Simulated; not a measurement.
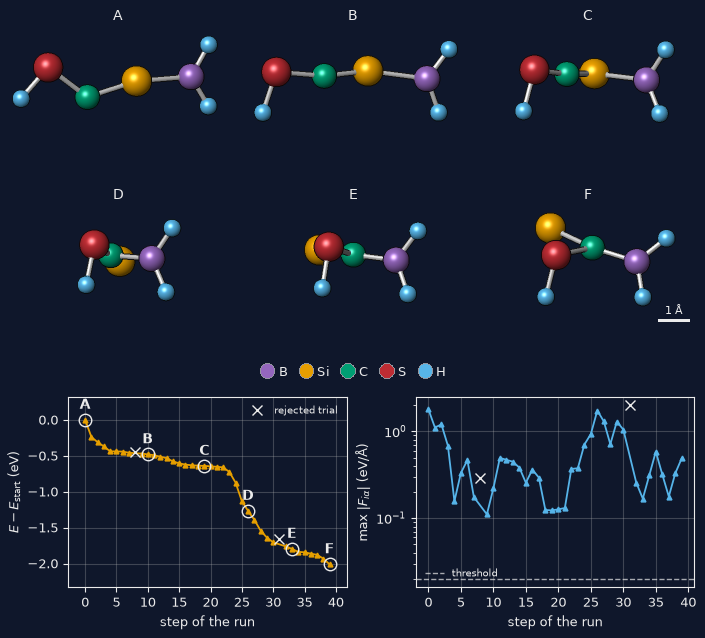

Frames of a relaxation of CH3BSSi, marked on the history of the run. The picture is a ball-and-stick view, seen at a tilt.

The run prepares the start of a later molecular dynamics calculation, from a guessed geometry.

These are results of RKS B3LYP/6-31G, not measurements. Set-up: no spin polarisation; force threshold 0.02 eV/Å; at most 40 steps.

Describe the path.

Answer. The relaxation stopped without meeting its thresholds, so the last structure isn't shown to be converged. It used up its limit of 40 steps. The Si atom moves most after the best rigid fit: 2.46 Å. By element the largest moves are Si 2.46 Å, H 1.88 Å, C 1.69 Å, S 1.26 Å, B 0.95 Å. Near-neighbour distances that change, for instance: B–C 3.588 → 1.530 Å, B–Si 1.872 → 3.229 Å, S–Si 3.112 → 2.681 Å, C–S 1.724 → 1.991 Å. New bonds form: B–C (3.59 → 1.53 Å). Bonds break: B–Si (1.87 → 3.23 Å). Among the angles between lasting bonds that change: Si–C–S 127.9° → 90.8°, C–S–H 95.8° → 104.0°. Among other motions, groups turn about C–S by about 80°. After 37 accepted moves (39 points after the start) the energy has fallen by 2.012 eV. The largest force component goes from 1.8 to 0.49 eV/Å. The line search rejected the trial steps at points 8, 31 of the run, counted from 0. The run took 71 s on 1 thread of Arm Neoverse V2, with other jobs on the host, peak memory 0.14 GiB. From step 0 to 10: the C atom moves most (0.69 Å), energy −0.480 eV. From step 10 to 19: the Si atom moves most (1.17 Å), energy −0.161 eV. From step 19 to 26: an H atom moves most (1.05 Å), energy −0.627 eV. From step 26 to 33: the Si atom moves most (0.74 Å), energy −0.529 eV. From step 33 to 39: an H atom moves most (0.57 Å), energy −0.215 eV.

| step | E − E(0), eV | largest force component, eV/Å | note |
| --- | --- | --- | --- |
| 0 | 0.0000 | 1.7938 |  |
| 1 | -0.2391 | 1.1097 |  |
| 2 | -0.3115 | 1.2051 |  |
| 3 | -0.3700 | 0.6836 |  |
| 4 | -0.4387 | 0.1567 |  |
| 5 | -0.4388 | 0.3323 |  |
| 6 | -0.4419 | 0.4666 |  |
| 7 | -0.4581 | 0.1747 |  |
| 8 | -0.4481 | 0.2894 | rejected |
| 9 | -0.4703 | 0.1108 |  |
| 10 | -0.4802 | 0.2209 |  |
| 12 | -0.5141 | 0.4701 |  |
| 13 | -0.5326 | 0.4476 |  |
| 15 | -0.6043 | 0.2561 |  |
| 16 | -0.6237 | 0.3636 |  |
| 18 | -0.6377 | 0.1242 |  |
| 19 | -0.6414 | 0.1230 |  |
| 21 | -0.6537 | 0.1310 |  |
| 22 | -0.6609 | 0.3689 |  |
| 24 | -0.8740 | 0.7041 |  |
| 25 | -1.1322 | 0.9329 |  |
| 27 | -1.3928 | 1.3034 |  |
| 28 | -1.5435 | 0.7123 |  |
| 30 | -1.7053 | 1.0500 |  |
| 31 | -1.6595 | 1.9946 | rejected |
| 33 | -1.7968 | 0.1679 |  |
| 34 | -1.8386 | 0.3127 |  |
| 36 | -1.8629 | 0.3191 |  |
| 37 | -1.8789 | 0.1776 |  |
| 39 | -2.0118 | 0.4915 |  |
